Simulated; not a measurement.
# Geometry relaxation of Ni₃Au (part 1 of 3)

The run: geometry relaxation of Ni₃Au (Im-3m, 4 atoms in the cell). Method and program: DFT PBE, scalar-relativistic, plane waves, PAW, spin-polarised.

The structure was made by a generator, so it may or may not be a known phase. Figures and captions count atoms from 1; the log counts them from 0 in places.

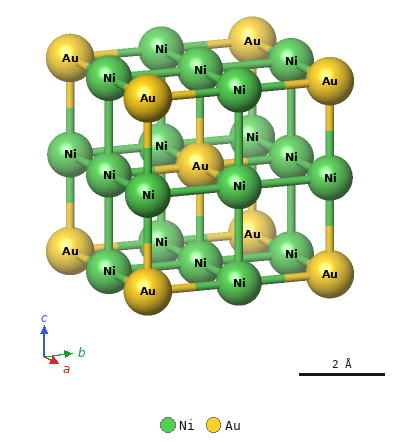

*The structure as given in the input (ball-and-stick view of the cell 2 times as large as that of the calculation, set on its symmetry axes, seen slightly off an axis). An atom can appear more than once, as a periodic image.*

Near neighbours in the periodic cell (some may lie outside the picture): Ni has 2 Au at 2.34 Å and 4 Ni at 2.34 Å; Au has 6 Ni at 2.34 Å.

**Results in brief**

| quantity | value |
| --- | --- |
| outcome | converged |
| space group (tolerance 0.01 Å) | Im-3m (229) |
| electrons treated | 73 |
| free energy | −30665.7711 eV |
| Fermi energy | 15.220 eV |
| gap on the k-point mesh | none (metallic) |
| net moment of the cell | −0.92 μB |
| integrated absolute moment | 1.03 μB |
| pressure | 0.21 GPa |
| final volume | 58.82 Å³ |
| largest force (length of the vector) at the end | under 0.001 eV/Å |
| final cell | a = 4.243 Å, b = 4.243 Å, c = 4.243 Å, α = 109.47°, β = 109.47°, γ = 109.47° |
| hardware | 1 thread of AMD EPYC (Zen 5), 16 GiB of memory available, shared host |
| wall time | 10 s |
| peak memory | 0.45 GiB |

**Remarks**

Spin–orbit coupling is left out, which matters for Au.

**Input file**
```yaml
crystal:
  lattice:
    - [-2.34123442, 2.34123442, 2.34123442]
    - [2.34123442, -2.34123442, 2.34123442]
    - [2.34123442, 2.34123442, -2.34123442]
  atoms:
    - { symbol: Ni, position: [0.0, 0.5, 0.5], spin: -2.0 }
    - { symbol: Ni, position: [0.5, 0.0, 0.5], spin: -2.0 }
    - { symbol: Ni, position: [0.5, 0.5, 0.0], spin: -2.0 }
    - { symbol: Au, position: [0.0, 0.0, 0.0] }
basis:
  ecutwfc: 420
kpoints:
  mp_grid: { grid: [6, 6, 6] }
hamiltonian:
  xc: pbe
scf:
  occupations: { method: gaussian, width: 0.1 }
  lower_state_search: "off"
output:
  forces: true
  stress: true
  eigenvalues: true
  populations: true
magnetization:
  spin_polarized: true
relax:
  adjacent_minimum: "off"
  f_tol: 0.04
  max_steps: 70
  cell: { stress_tol: 0.4 }
```

Command:
```bash
dft run input.yaml --threads 1 --pin off --max-ram 2560MiB --backend cpu --events-out ev --progress --plain --runs-dir out
```

**Log**
```
Engine: dft, x86_64-unknown-linux-gnu
Pseudopotentials: kind: paw
Pseudopotential: Ni, paw, valence charge 18, recommended cutoff 420 eV (normal), Ni.paw
Pseudopotential: Au, paw, valence charge 19, recommended cutoff 420 eV (normal), Au.paw
Functional definition: PBE
  parameter kappa = 0.804
  parameter beta = 0.06672455060314922
  exchange = pbe_x(kappa = kappa, mu = beta*pi^2/3)
  correlation = pbe_c(beta = beta)
Crystal: 4 atoms, lattice volume = 51.333 Å³
Basis set: ecut = 420 eV, 959 PW (Γ), exchange–correlation on 60×60×60 points (8 copies of the dense FFT grid, shifted against one another)
Bands: 48, of which v1, the nominal top of the filled ones, is band 37 counted from 1 (36 counted from 0)
Symmetry: 48 space group operations
Space group: Im-3m (ITA 229), of the structure as read, at distance tolerance 3.7e-5 Å
Magnetic group: BNS 229.140 (UNI 1642), of the structure as read, at distance tolerance 3.7e-5 Å
k-points: 16 of 216
Non-local potential: Ni, projectors of the file, l = 0: 3, l = 1: 2, l = 2: 3, l = 3: 1
Non-local potential: Au, projectors of the file, l = 0: 3, l = 1: 2, l = 2: 2, l = 3: 1
PAW form: soft (Blöchl's): semilocal exchange-correlation on the pseudo side does not see the compensation charge
PAW one-centre angular grid: Ni, 590 points (default); XC on 64 Gauss nodes
PAW one-centre angular grid: Au, 590 points (default); XC on 64 Gauss nodes
Initial density: superposition of atomic densities (chi_scale 0.1, normalization cell, long waves kept (reshape's long-wave potential 0.00 eV rms))
Starting moments: Σ|m| = 6 μB on 3 of 4 sites
Initial wavefunctions: pseudopotential atomic-orbital guess
Functional: x = pbe(κ = 0.804, μ = 0.2195149727645171), c = pbe(β = 0.06672455060314922)
SCF iter   1: F=—  HF=-30682.507422 eV  |F-HF|=—  |Δ(HF+E_count)|=         —  Δρ=4.42e-1 (↑4.42e-1 ↓1.46e-1)  dr2=1.68e2  dr2_m=1.98e1  M=-0.743 μB ∫|m|=0.929 μB  β_m=0.30  ethr=3.10e-3  ⟨swp⟩=6.1  Hψ=5212  notcnv=0  defer=13
preconditioner: auto → Kerker (q_TF=auto, 2.893 Å⁻¹)  [metal: Δε(μ)=0.026 eV  Ē_g=12.549 eV  σ=0.100 eV  W_gap=0.15  n_scr=18 (ndim 8)  ℏωp=33.2 eV  f_vac=0.000  D(μ)=5.68/eV (n_scr^D=78)]
spin=Collinear: Kerker preconditioning applied to the charge; magnetization (m = ρ↑ − ρ↓) channel mixes plain (no charge-response kernel on spin).
SCF iter   2: F=—  HF=-30666.054929 eV  |F-HF|=—  |Δ(HF+E_count)|=    1.65e1  Δρ=1.50e-1 (↑5.42e-2 ↓1.50e-1)  dr2=3.82e0  dr2_m=4.02e0  M=-3.282 μB ∫|m|=3.383 μB  β_m=0.30  ethr=3.10e-3  ⟨swp⟩=4.0  Hψ=3836  notcnv=0  defer=128
SCF iter   3: F=—  HF=-30664.739799 eV  |F-HF|=—  |Δ(HF+E_count)|=    1.32e0  Δρ=1.28e-1 (↑1.28e-1 ↓1.04e-1)  dr2=2.15e0  dr2_m=6.12e0  M=-2.679 μB ∫|m|=2.877 μB  β_m=0.30  ethr=3.10e-3  ⟨swp⟩=2.8  Hψ=3068  notcnv=0  defer=132
SCF iter   4: F=—  HF=-30664.745996 eV  |F-HF|=—  |Δ(HF+E_count)|=   6.20e-3  Δρ=8.77e-2 (↑8.77e-2 ↓7.53e-2)  dr2=6.00e-1  dr2_m=3.05e0  M=-2.651 μB ∫|m|=2.833 μB  β_m=0.30  ethr=2.95e-3  ⟨swp⟩=2.1  Hψ=1898  notcnv=0  defer=135
Mixer restart at iter 4: flushing history
spin-set hold released at iteration 4 (the charge has settled, or the pull on large starting moments outlasts its swing): the magnetisation degrees of freedom join the quasi-Newton model from the next iteration; the mixer history was flushed
SCF iter   5: F=—  HF=-30664.882704 eV  |F-HF|=—  |Δ(HF+E_count)|=   1.37e-1  Δρ=6.01e-2 (↑5.91e-2 ↓6.01e-2)  dr2=2.43e-1  dr2_m=1.62e0  M=-2.612 μB ∫|m|=2.779 μB  β_m=0.65  ethr=8.22e-4  ⟨swp⟩=1.9  Hψ=1667  notcnv=0  defer=135
SCF iter   6: F=—  HF=-30665.228290 eV  |F-HF|=—  |Δ(HF+E_count)|=   3.46e-1  Δρ=4.97e-2 (↑4.97e-2 ↓1.33e-2)  dr2=5.79e-1  dr2_m=4.34e-1  M=-1.769 μB ∫|m|=1.993 μB  β_m=0.53  ethr=3.34e-4  ⟨swp⟩=2.7  Hψ=3064  notcnv=0  defer=135
SCF iter   7: F=—  HF=-30665.176516 eV  |F-HF|=—  |Δ(HF+E_count)|=   5.18e-2  Δρ=2.46e-2 (↑1.28e-2 ↓2.46e-2)  dr2=4.30e-2  dr2_m=1.60e-1  M=-1.572 μB ∫|m|=1.757 μB  β_m=0.77  ethr=3.34e-4  ⟨swp⟩=2.5  Hψ=2503  notcnv=0  defer=135
SCF iter   8: F=—  HF=-30665.219846 eV  |F-HF|=—  |Δ(HF+E_count)|=   4.33e-2  Δρ=1.52e-2 (↑1.14e-2 ↓1.52e-2)  dr2=9.05e-3  dr2_m=7.97e-2  M=-1.007 μB ∫|m|=1.190 μB  β_m=0.88  ethr=5.89e-5  ⟨swp⟩=1.7  Hψ=2027  notcnv=0  defer=135
SCF iter   9: F=—  HF=-30665.244432 eV  |F-HF|=—  |Δ(HF+E_count)|=   2.46e-2  Δρ=6.38e-3 (↑6.38e-3 ↓1.57e-3)  dr2=1.56e-2  dr2_m=3.75e-3  M=-0.748 μB ∫|m|=0.858 μB  β_m=0.94  ethr=1.24e-5  ⟨swp⟩=2.1  Hψ=2670  notcnv=0  defer=135
SCF iter  10: F=—  HF=-30665.242553 eV  |F-HF|=—  |Δ(HF+E_count)|=   1.88e-3  Δρ=3.87e-3 (↑3.87e-3 ↓3.01e-3)  dr2=3.54e-4  dr2_m=5.49e-3  M=-0.784 μB ∫|m|=0.881 μB  β_m=0.84  ethr=1.24e-5  ⟨swp⟩=2.6  Hψ=2500  notcnv=0  defer=132
SCF iter  11: F=—  HF=-30665.243703 eV  |F-HF|=—  |Δ(HF+E_count)|=   1.15e-3  Δρ=9.17e-4 (↑1.79e-4 ↓9.17e-4)  dr2=2.95e-4  dr2_m=1.17e-4  M=-0.720 μB ∫|m|=0.801 μB  β_m=0.92  ethr=4.84e-7  ⟨swp⟩=2.1  Hψ=2396  notcnv=0  defer=132
SCF iter  12: F=—  HF=-30665.243729 eV  |F-HF|=—  |Δ(HF+E_count)|=   2.70e-5  Δρ=2.30e-4 (↑2.30e-4 ↓1.77e-4)  dr2=7.37e-5  dr2_m=1.47e-6  M=-0.702 μB ∫|m|=0.779 μB  β_m=0.96  ethr=4.05e-7  ⟨swp⟩=1.5  Hψ=1587  notcnv=0  defer=132
SCF iter  13: F=—  HF=-30665.243723 eV  |F-HF|=—  |Δ(HF+E_count)|=   6.42e-6  Δρ=1.13e-4 (↑1.13e-4 ↓7.99e-5)  dr2=1.28e-6  dr2_m=3.95e-6  M=-0.703 μB ∫|m|=0.780 μB  β_m=0.98  ethr=1.01e-7  ⟨swp⟩=2.0  Hψ=1676  notcnv=0  defer=132
iter 14 did not close the SCF: its close was put off for a magnetic moment that had not settled (scf_convergence_deferred on its scf_iter line)
SCF iter  14: F=-30665.243724 eV  HF=-30665.243724 eV  |F-HF|=7.52e-9  |Δ(HF+E_count)|=   1.21e-6  Δρ=9.25e-6 (↑9.25e-6 ↓8.25e-6)  dr2=5.91e-8  dr2_m=8.78e-9  M=-0.701 μB ∫|m|=0.777 μB  β_m=0.99  ethr=1.37e-10  ⟨swp⟩=10.6  Hψ=8570  notcnv=0
iter 15 did not close the SCF: its close was put off for a magnetic moment that had not settled (scf_convergence_deferred on its scf_iter line)
SCF iter  15: F=-30665.243724 eV  HF=-30665.243724 eV  |F-HF|=1.06e-8  |Δ(HF+E_count)|=   1.03e-8  Δρ=1.01e-5 (↑1.01e-5 ↓4.43e-6)  dr2=1.63e-8  dr2_m=2.31e-8  M=-0.701 μB ∫|m|=0.777 μB  β_m=0.98  ethr=8.09e-11  ⟨swp⟩=2.6  Hψ=5264  notcnv=0
iter 16 did not close the SCF: its close was put off for a magnetic moment that had not settled (scf_convergence_deferred on its scf_iter line)
SCF iter  16: F=-30665.243724 eV  HF=-30665.243724 eV  |F-HF|=8.73e-10  |Δ(HF+E_count)|=   3.56e-9  Δρ=2.95e-6 (↑2.95e-6 ↓1.46e-6)  dr2=1.37e-9  dr2_m=2.11e-9  M=-0.701 μB ∫|m|=0.777 μB  β_m=0.96  ethr=2.23e-11  ⟨swp⟩=2.0  Hψ=3883  notcnv=0
SCF iter  17: F=-30665.243724 eV  HF=-30665.243724 eV  |F-HF|=3.64e-11  |Δ(HF+E_count)|=  3.78e-10  Δρ=5.97e-7 (↑5.22e-7 ↓5.97e-7)  dr2=2.82e-11  dr2_m=1.39e-10  M=-0.701 μB ∫|m|=0.777 μB  ethr=1.87e-12  ⟨swp⟩=1.6  Hψ=3393  notcnv=0
SCF 1 converged in 17 iterations: F = -30665.243724 eV  dr2 = 2.82e-11
  greatest PAW one-centre occupation: 1.001 electrons in one spin orbital (limit 2), on the Ni atom at site 1 (counted from 0), in its partial waves of l = 1
relax step   1: F+E_penalty+E_count = -30665.24372427 eV  Δ(F+E_penalty+E_count) = +0.000e0 eV  max|allowed force component| = 1.483e-28 eV/Å  Δτ_max = 0.0000 Å  P = +25.627 GPa  Ω = 51.333 Å³  (17 SCF iters, dr2 threshold 1.00e-7 eV, accepted)
Crystal: 4 atoms, lattice volume = 56.210 Å³
Basis set: ecut = 420 eV, 1061 PW (Γ), exchange–correlation on 60×60×60 points (8 copies of the dense FFT grid, shifted against one another)
Initial density: handed on by an earlier stage of this run
Starting moments: Σ|m| = 6 μB on 3 of 4 sites; this step starts from the density that it was given
Initial wavefunctions: those handed on with the density
iter 1 solved again at ethr=8.91e-4 eV; its pass at ethr=3.10e-3 eV (dr2=6.50e-1 eV) is discarded
SCF iter   1: F=—  HF=-30665.792819 eV  |F-HF|=—  |Δ(HF+E_count)|=         —  Δρ=2.68e-2 (↑2.68e-2 ↓1.01e-2)  dr2=6.52e-1  dr2_m=9.79e-2  M=-0.752 μB ∫|m|=0.869 μB  β_m=0.30  ethr=8.91e-4  ⟨swp⟩=1.6  Hψ=7687  notcnv=0
preconditioner: auto → Kerker (q_TF=auto, 2.850 Å⁻¹)  [metal: Δε(μ)=0.025 eV  Ē_g=10.517 eV  σ=0.100 eV  W_gap=0.14  n_scr=18 (ndim 8)  ℏωp=31.7 eV  f_vac=0.000  D(μ)=6.90/eV (n_scr^D=86)]
spin=Collinear: Kerker preconditioning applied to the charge; magnetization (m = ρ↑ − ρ↓) channel mixes plain (no charge-response kernel on spin).
SCF iter   2: F=—  HF=-30665.729365 eV  |F-HF|=—  |Δ(HF+E_count)|=   6.35e-2  Δρ=1.15e-2 (↑9.30e-3 ↓1.15e-2)  dr2=1.08e-1  dr2_m=3.86e-2  M=-0.733 μB ∫|m|=0.841 μB  β_m=0.34  ethr=8.91e-4  ⟨swp⟩=2.1  Hψ=1924  notcnv=0
SCF iter   3: F=—  HF=-30665.719228 eV  |F-HF|=—  |Δ(HF+E_count)|=   1.01e-2  Δρ=8.09e-3 (↑8.09e-3 ↓5.68e-3)  dr2=5.47e-2  dr2_m=1.97e-2  M=-0.765 μB ∫|m|=0.868 μB  β_m=0.44  ethr=1.47e-4  ⟨swp⟩=2.2  Hψ=2487  notcnv=0  defer=60
SCF iter   4: F=—  HF=-30665.714328 eV  |F-HF|=—  |Δ(HF+E_count)|=   4.90e-3  Δρ=2.89e-3 (↑1.79e-3 ↓2.89e-3)  dr2=6.02e-3  dr2_m=5.44e-4  M=-0.792 μB ∫|m|=0.885 μB  β_m=0.66  ethr=7.50e-5  ⟨swp⟩=2.0  Hψ=1938  notcnv=0  defer=60
SCF iter   5: F=—  HF=-30665.713732 eV  |F-HF|=—  |Δ(HF+E_count)|=   5.96e-4  Δρ=5.24e-4 (↑5.24e-4 ↓5.01e-4)  dr2=2.78e-4  dr2_m=8.83e-5  M=-0.811 μB ∫|m|=0.905 μB  β_m=0.83  ethr=8.25e-6  ⟨swp⟩=2.2  Hψ=2675  notcnv=0  defer=131
SCF iter   6: F=—  HF=-30665.713684 eV  |F-HF|=—  |Δ(HF+E_count)|=   4.83e-5  Δρ=1.50e-4 (↑1.50e-4 ↓1.48e-4)  dr2=1.04e-5  dr2_m=7.61e-6  M=-0.819 μB ∫|m|=0.915 μB  β_m=0.86  ethr=3.81e-7  ⟨swp⟩=2.0  Hψ=2229  notcnv=0  defer=131
SCF iter   7: F=—  HF=-30665.713704 eV  |F-HF|=—  |Δ(HF+E_count)|=   1.99e-5  Δρ=3.48e-4 (↑3.48e-4 ↓1.25e-4)  dr2=7.59e-5  dr2_m=6.79e-6  M=-0.821 μB ∫|m|=0.919 μB  β_m=0.86  ethr=1.42e-8  ⟨swp⟩=2.1  Hψ=2560  notcnv=0  defer=131
SCF iter   8: F=—  HF=-30665.713696 eV  |F-HF|=—  |Δ(HF+E_count)|=   8.04e-6  Δρ=5.42e-5 (↑3.22e-5 ↓5.42e-5)  dr2=3.14e-6  dr2_m=1.05e-7  M=-0.822 μB ∫|m|=0.920 μB  β_m=0.90  ethr=1.42e-8  ⟨swp⟩=2.4  Hψ=2554  notcnv=0  defer=131
SCF iter   9: F=—  HF=-30665.713696 eV  |F-HF|=—  |Δ(HF+E_count)|=   3.52e-7  Δρ=3.86e-5 (↑2.85e-5 ↓3.86e-5)  dr2=1.89e-6  dr2_m=1.55e-8  M=-0.823 μB ∫|m|=0.921 μB  β_m=0.95  ethr=4.30e-9  ⟨swp⟩=1.0  Hψ=1396  notcnv=0  defer=131
iter 10 did not close the SCF: its close was put off for a magnetic moment that had not settled (scf_convergence_deferred on its scf_iter line)
SCF iter  10: F=-30665.713696 eV  HF=-30665.713696 eV  |F-HF|=1.22e-8  |Δ(HF+E_count)|=   1.98e-7  Δρ=9.75e-6 (↑9.75e-6 ↓5.89e-6)  dr2=3.38e-8  dr2_m=1.33e-8  M=-0.823 μB ∫|m|=0.921 μB  β_m=0.93  ethr=5.48e-10  ⟨swp⟩=8.4  Hψ=7178  notcnv=0
iter 11 did not close the SCF: its close was put off until two iterations running show no level that it waits for move by more than its bar (scf_convergence_deferred on its scf_iter line)
SCF iter  11: F=-30665.713696 eV  HF=-30665.713696 eV  |F-HF|=1.89e-10  |Δ(HF+E_count)|=   1.93e-9  Δρ=2.36e-6 (↑2.36e-6 ↓1.13e-6)  dr2=2.43e-9  dr2_m=7.93e-10  M=-0.823 μB ∫|m|=0.921 μB  β_m=0.97  ethr=4.63e-11  ⟨swp⟩=2.7  Hψ=4697  notcnv=0
SCF iter  12: F=-30665.713696 eV  HF=-30665.713696 eV  |F-HF|=7.28e-12  |Δ(HF+E_count)|=  7.42e-10  Δρ=3.85e-7 (↑3.85e-7 ↓2.98e-7)  dr2=1.42e-10  dr2_m=1.97e-11  M=-0.823 μB ∫|m|=0.921 μB  ethr=3.32e-12  ⟨swp⟩=1.0  Hψ=3792  notcnv=0
SCF 2 converged in 12 iterations: F = -30665.713696 eV  dr2 = 1.42e-10
relax step   2: F+E_penalty+E_count = -30665.71369599 eV  Δ(F+E_penalty+E_count) = -4.700e-1 eV  max|allowed force component| = 3.615e-29 eV/Å  Δτ_max = 0.0000 Å  P = +6.939 GPa  Ω = 56.210 Å³  energy of the carried Pulay correction = -2.360e-3 eV  (12 SCF iters, dr2 threshold 4.00e-7 eV, accepted)
Crystal: 4 atoms, lattice volume = 58.264 Å³
Basis set: ecut = 420 eV, 1157 PW (Γ), exchange–correlation on 60×60×60 points (8 copies of the dense FFT grid, shifted against one another)
iter 1 solved again at ethr=1.38e-4 eV; its pass at ethr=3.10e-3 eV (dr2=1.01e-1 eV) is discarded
SCF iter   1: F=—  HF=-30665.777435 eV  |F-HF|=—  |Δ(HF+E_count)|=         —  Δρ=1.05e-2 (↑1.05e-2 ↓3.89e-3)  dr2=1.01e-1  dr2_m=1.68e-2  M=-0.856 μB ∫|m|=0.970 μB  β_m=0.30  ethr=1.38e-4  ⟨swp⟩=1.5  Hψ=7308  notcnv=0
preconditioner: auto → Kerker (q_TF=auto, 2.833 Å⁻¹)  [metal: Δε(μ)=0.026 eV  Ē_g=10.227 eV  σ=0.100 eV  W_gap=0.14  n_scr=18 (ndim 8)  ℏωp=31.1 eV  f_vac=0.000  D(μ)=6.86/eV (n_scr^D=86)]
spin=Collinear: Kerker preconditioning applied to the charge; magnetization (m = ρ↑ − ρ↓) channel mixes plain (no charge-response kernel on spin).
SCF iter   2: F=—  HF=-30665.767475 eV  |F-HF|=—  |Δ(HF+E_count)|=   9.96e-3  Δρ=4.75e-3 (↑3.55e-3 ↓4.75e-3)  dr2=1.66e-2  dr2_m=6.42e-3  M=-0.846 μB ∫|m|=0.957 μB  β_m=0.34  ethr=1.38e-4  ⟨swp⟩=2.0  Hψ=1889  notcnv=0
SCF iter   3: F=—  HF=-30665.765934 eV  |F-HF|=—  |Δ(HF+E_count)|=   1.54e-3  Δρ=3.22e-3 (↑3.22e-3 ↓2.26e-3)  dr2=8.33e-3  dr2_m=3.29e-3  M=-0.859 μB ∫|m|=0.968 μB  β_m=0.43  ethr=2.27e-5  ⟨swp⟩=2.0  Hψ=2196  notcnv=0
SCF iter   4: F=—  HF=-30665.765274 eV  |F-HF|=—  |Δ(HF+E_count)|=   6.60e-4  Δρ=1.25e-3 (↑6.78e-4 ↓1.25e-3)  dr2=9.74e-4  dr2_m=1.42e-4  M=-0.870 μB ∫|m|=0.977 μB  β_m=0.66  ethr=1.14e-5  ⟨swp⟩=1.9  Hψ=1664  notcnv=0
SCF iter   5: F=—  HF=-30665.765170 eV  |F-HF|=—  |Δ(HF+E_count)|=   1.04e-4  Δρ=2.88e-4 (↑2.88e-4 ↓1.86e-4)  dr2=2.77e-5  dr2_m=2.37e-5  M=-0.882 μB ∫|m|=0.990 μB  β_m=0.83  ethr=1.33e-6  ⟨swp⟩=2.3  Hψ=2849  notcnv=0  defer=1
SCF iter   6: F=—  HF=-30665.765175 eV  |F-HF|=—  |Δ(HF+E_count)|=   5.29e-6  Δρ=1.71e-4 (↑1.71e-4 ↓4.95e-5)  dr2=5.77e-6  dr2_m=5.72e-6  M=-0.888 μB ∫|m|=0.997 μB  β_m=0.91  ethr=3.79e-8  ⟨swp⟩=2.0  Hψ=2562  notcnv=0  defer=1
SCF iter   7: F=—  HF=-30665.765179 eV  |F-HF|=—  |Δ(HF+E_count)|=   3.84e-6  Δρ=1.47e-4 (↑1.47e-4 ↓4.18e-5)  dr2=1.20e-5  dr2_m=1.68e-6  M=-0.890 μB ∫|m|=1.000 μB  β_m=0.96  ethr=7.90e-9  ⟨swp⟩=1.7  Hψ=1873  notcnv=0  defer=1
SCF iter   8: F=—  HF=-30665.765178 eV  |F-HF|=—  |Δ(HF+E_count)|=   1.16e-6  Δρ=4.31e-5 (↑3.73e-5 ↓4.31e-5)  dr2=3.03e-6  dr2_m=6.78e-9  M=-0.891 μB ∫|m|=1.001 μB  β_m=0.98  ethr=7.90e-9  ⟨swp⟩=2.2  Hψ=2194  notcnv=0  defer=1
SCF iter   9: F=-30665.765177 eV  HF=-30665.765178 eV  |F-HF|=1.86e-7  |Δ(HF+E_count)|=   2.77e-7  Δρ=9.71e-6 (↑8.09e-6 ↓9.71e-6)  dr2=1.08e-7  dr2_m=1.40e-9  M=-0.891 μB ∫|m|=1.002 μB  ethr=5.48e-10  ⟨swp⟩=6.6  Hψ=6866  notcnv=0
SCF 3 converged in 9 iterations: F = -30665.765177 eV  dr2 = 1.08e-7
  greatest PAW one-centre occupation: 1.001 electrons in one spin orbital (limit 2), on the Ni atom at site 2 (counted from 0), in its partial waves of l = 1
relax step   3: F+E_penalty+E_count = -30665.76517749 eV  Δ(F+E_penalty+E_count) = -5.148e-2 eV  max|allowed force component| = 1.673e-28 eV/Å  Δτ_max = 0.0000 Å  P = +1.424 GPa  Ω = 58.264 Å³  energy of the carried Pulay correction = -3.292e-3 eV  (9 SCF iters, dr2 threshold 4.00e-7 eV, accepted)
Crystal: 4 atoms, lattice volume = 58.819 Å³
iter 1 solved again at ethr=7.55e-6 eV; its pass at ethr=3.10e-3 eV (dr2=5.51e-3 eV) is discarded
```
